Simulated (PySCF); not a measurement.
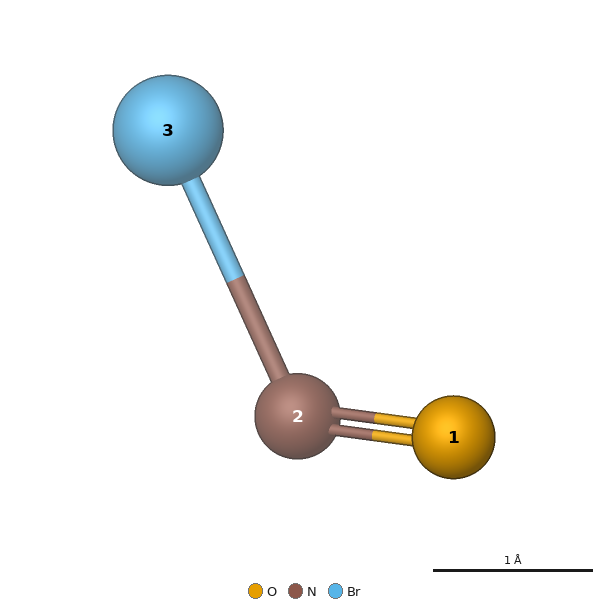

Orthographic view. Depth is shown by fading: the farther an atom, the more it takes the colour of the background. The computed structure is the end point of a GFN2-xTB optimisation. No frequency run is at hand to confirm it as a minimum.

Give the geometry as a Z-matrix, atoms in numerical order, with these reference atoms: 2 to 1; 3 to 2, 1.

```
O  
N    1   1.158
Br   2   1.982   1   116.9
```

The TDDFT wB97X-D/def2-SVPD run behind this (3 atoms in its input) took 2.9 s on one thread (processor not recorded).
